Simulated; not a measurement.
```sh
dft run in.yaml --threads 4 --pin off --events-out ev --progress --plain --max-ram 9574MiB
```

```yaml
crystal:
  periodic: [false, false, false]
  atoms:
    - {symbol: H, position_ang: [-0.230743, 1.054096, 0.845423]}
    - {symbol: Si, position_ang: [1.162044, 0.402058, 0.139315]}
    - {symbol: C, position_ang: [0.245593, -1.245433, -0.114289]}
    - {symbol: H, position_ang: [0.733007, -2.239360, -0.119783]}
    - {symbol: O, position_ang: [-1.012813, -1.315979, -0.176619]}
    - {symbol: H, position_ang: [-1.414883, -0.339253, -0.007920]}
    - {symbol: O, position_ang: [-1.547267, 1.018641, 0.538287]}
    - {symbol: H, position_ang: [2.598363, -0.004587, 0.298853]}
    - {symbol: H, position_ang: [1.042282, 0.981394, -1.245413]}
    - {symbol: H, position_ang: [-1.575584, 1.688423, -0.157854]}
basis:
  gaussian: {orbitals: def2-SVP}
hamiltonian: {xc: pbe0, dispersion: d4}
phonons: {}
scf: {lower_state_search: off}
```

Geometry: start.

Work out the structure from the coordinates.

The species is CH6O2Si. Judged by distances it falls into 2 fragments: CH5OSi, HO. Coordination, clear cases only: 1 C trigonal planar; 1 O bent.

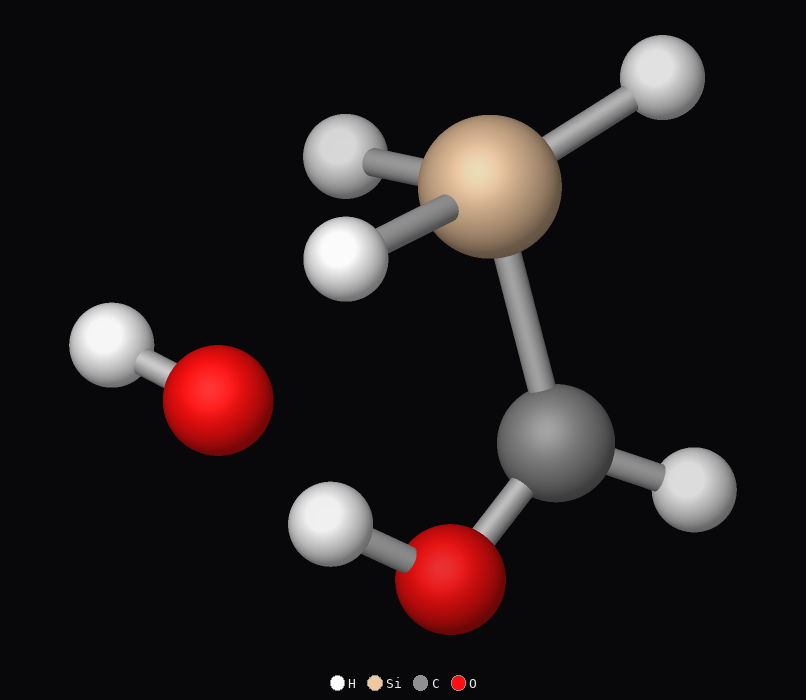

Cost: the PBE0-D4/def2-SVP run behind this (10 atoms in its input) took 35 s on 4 threads of Arm Neoverse V2. The host was shared with other jobs. The program was a development build.
